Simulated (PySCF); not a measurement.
EPR calculation of C₅H₉OSi

- system: C₅H₉OSi, multiplicity 2
- method: UKS B3LYP, pcH-1 on C H O Si, non-relativistic, mean-field spin-orbit, GIAO (PySCF 2.14.0)

It belongs to a series of runs on one base structure; here: H removed from sp3 C.

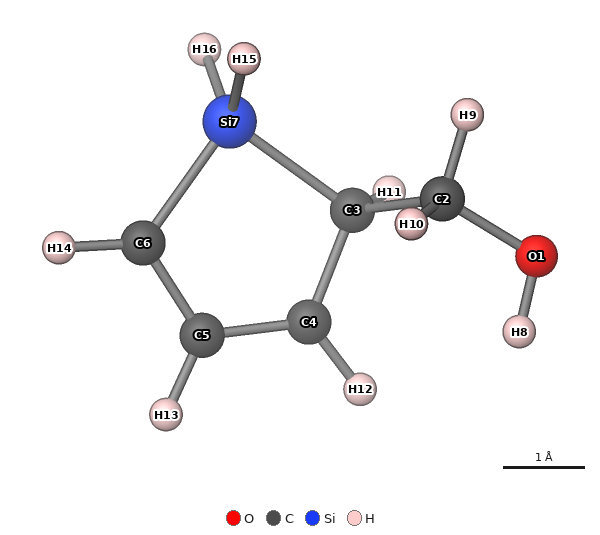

*The input geometry (ball-and-stick view, seen on its broad side; atoms are numbered from 1 in the order of the input).*

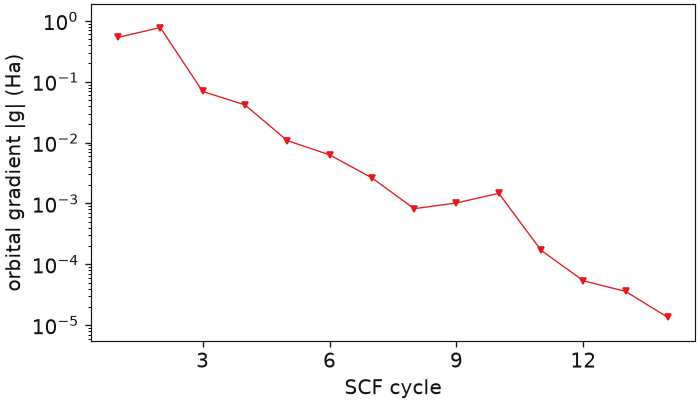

*Convergence of the self-consistent field: orbital gradient |g| against the SCF cycle.*

All cycles printed in the log are drawn one after another.

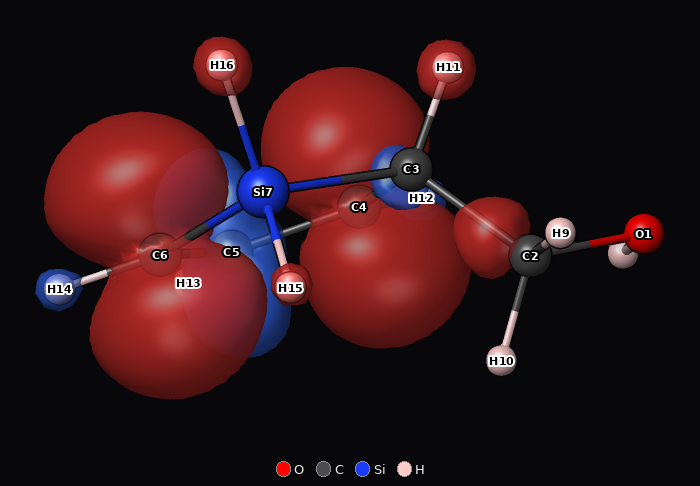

*Isosurfaces of the spin density at +0.02 (red) and −0.02 e/Å³ (blue), seen from the side.*

The unpaired spin (1 electron) lies mostly on C6 (about 0.4) and C4 (about 0.4), in electrons by Hirshfeld's partition.

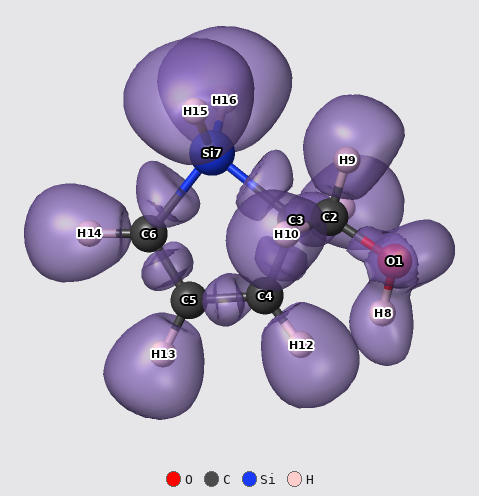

*Isosurface of the electron localisation function at 0.75 (purple), seen at a tilt. Only the valence region is drawn (cores and ρ < 0.01 e/Å³ removed).*

Along the contacts the grid gives the following. C–C (1.37 Å): the ELF peaks at about 0.95 between the atoms, which marks a shared electron pair.

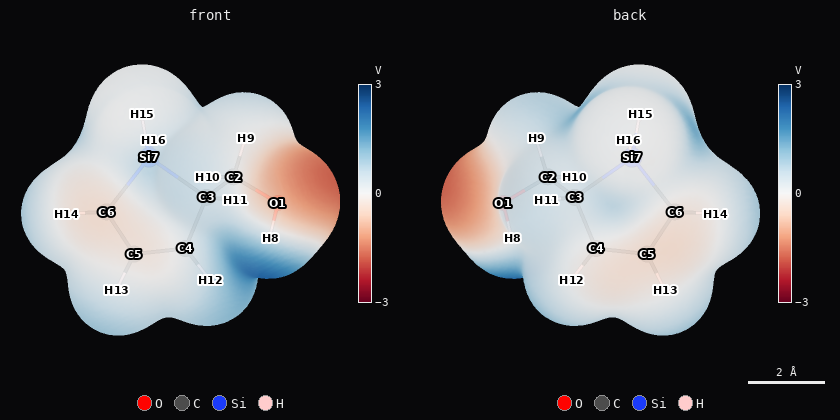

*The electrostatic potential painted on the density surface at 0.002 e/bohr³, seen at a tilt and from behind; the colour scale runs from red (negative) to blue (positive).*

These pictures come from the run below.

## Input file
```
{"job": {"kind": "epr", "basis": "pcH-1"}, "charge": 0, "multiplicity": 2}
O     -2.520068    -1.125507     0.374533
C     -1.736371    -0.017417     0.004918
C     -0.333981    -0.011027     0.632142
C      0.507570    -1.114836     0.088643
C      1.648732    -0.763084    -0.585284
C      1.945537     0.591621    -0.664753
Si     0.652899     1.588489     0.228371
H     -2.074112    -1.928260     0.083506
H     -2.295310     0.855343     0.350020
H     -1.643071     0.041421    -1.089281
H     -0.476344    -0.166064     1.706756
H      0.219333    -2.147399     0.226485
H      2.289242    -1.514528    -1.027333
H      2.825011     0.936535    -1.181208
H     -0.113684     2.516283    -0.610120
H      1.097021     2.267374     1.451196
```

The first line tells a small driver script what to run in PySCF; the rest is the geometry in Å.

Run as:
```bash
OMP_NUM_THREADS=1 python <driver script> task.json out
```

## What the program printed
```
UKS, coarse grid
  cycle   1  E = -560.51924379  |g| = 5.36e-01
  cycle   2  E = -560.40291451  |g| = 7.77e-01
  cycle   3  E = -560.63126060  |g| = 6.93e-02
  cycle   4  E = -560.63256308  |g| = 4.17e-02
  cycle   5  E = -560.63343733  |g| = 1.08e-02
  cycle   6  E = -560.63351187  |g| = 6.30e-03
  cycle   7  E = -560.63354099  |g| = 2.64e-03
  cycle   8  E = -560.63354888  |g| = 8.21e-04
UKS, final grid
  cycle   1  E = -560.63355035  |g| = 1.02e-03
  cycle   2  E = -560.63354985  |g| = 1.47e-03
  cycle   3  E = -560.63355085  |g| = 1.70e-04
  cycle   4  E = -560.63355086  |g| = 5.37e-05
  cycle   5  E = -560.63355086  |g| = 3.59e-05
  cycle   6  E = -560.63355086  |g| = 1.34e-05
E = -560.63355086 Eh   <S^2> = 0.7731 (exact 0.7500)
g shifts (ppm)      1          2          3
  rmc          -136       -136       -136
  gc              1         27         26
  oz_so          23        496        771
  total        -112        387        660
hyperfine (MHz)  atom isotope    a_iso     a_fc   dipolar eigenvalues
    0   17O      -1.44      -1.44     -0.73      0.12      0.60
    1   13C      31.72      31.72     -2.69     -2.45      5.14
    2   13C     -17.36     -17.36     -1.01      0.36      0.64
    3   13C      53.19      53.25    -49.64    -47.92     97.56
    4   13C     -43.88     -43.90    -26.05     10.92     15.13
    5   13C      52.25      52.32    -48.70    -47.32     96.02
    6  29Si      29.45      29.49     -2.36     -0.29      2.65
    7    1H       0.29       0.29     -2.41     -2.00      4.41
    8    1H       3.68       3.68     -1.87     -1.22      3.08
    9    1H      -1.75      -1.75     -2.64     -1.88      4.52
   10    1H      42.52      42.52     -3.62     -2.08      5.69
   11    1H     -39.83     -39.84    -24.04     -0.36     24.40
   12    1H      10.44      10.44     -4.75     -0.63      5.38
   13    1H     -39.05     -39.05    -24.06     -0.29     24.35
   14    1H      30.88      30.88     -2.02     -1.45      3.47
   15    1H      42.38      42.38     -1.86     -1.58      3.44
```

## Results in brief

```csv
quantity,value
outcome,converged
total energy,−560.633551 hartree
⟨S²⟩,0.773
isotropic g,2.0026
hardware,"1 CPU thread, shared host"
wall time,79 s
peak memory,1.1 GiB
```

Hardware: one thread of Arm Neoverse V1. The machine was shared with other jobs.
